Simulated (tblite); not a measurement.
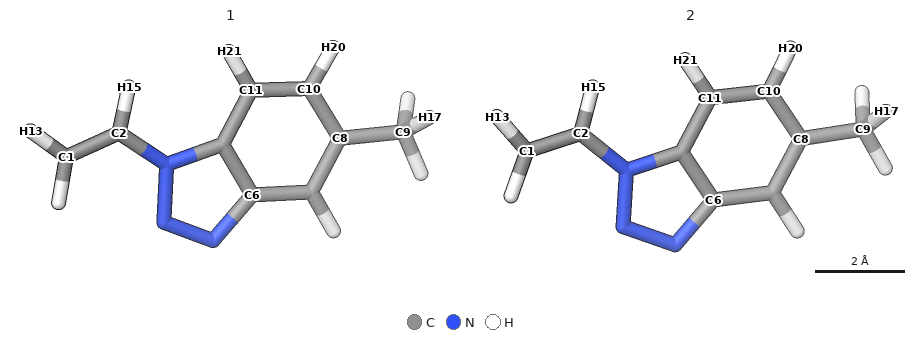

Two geometries of C9H9N3, drawn at one scale. One is the start of a relaxation, the other its converged end. A stick model, seen at a tilt.

All numbers below come from tblite, GFN2-xTB geometry optimisation, gas phase. 

> Which geometry has the lower energy?

Structure 1 is the relaxed one. An H atom moves most after the best rigid fit: 0.36 Å. By element the largest moves are H 0.36 Å, C 0.18 Å, N 0.14 Å. Near-neighbour distances that change, for instance: N–N 1.322 → 1.263 Å, C–H 1.114 → 1.074 Å, C–N 1.423 → 1.386 Å, C–H 1.127 → 1.089 Å. Among the angles between lasting bonds that change: C–C–H 104.5° → 110.4°, C–C–H 115.8° → 121.1°, C–C–C 121.5° → 116.7°. Over 37 geometry steps the energy falls by 0.547 eV.

Timing: the GFN2-xTB geometry optimisation behind this (21 atoms in its input) took 0.29 s on one thread of Arm Neoverse V2, with a peak memory of 0.18 GiB. The host was shared, so the time is rough.
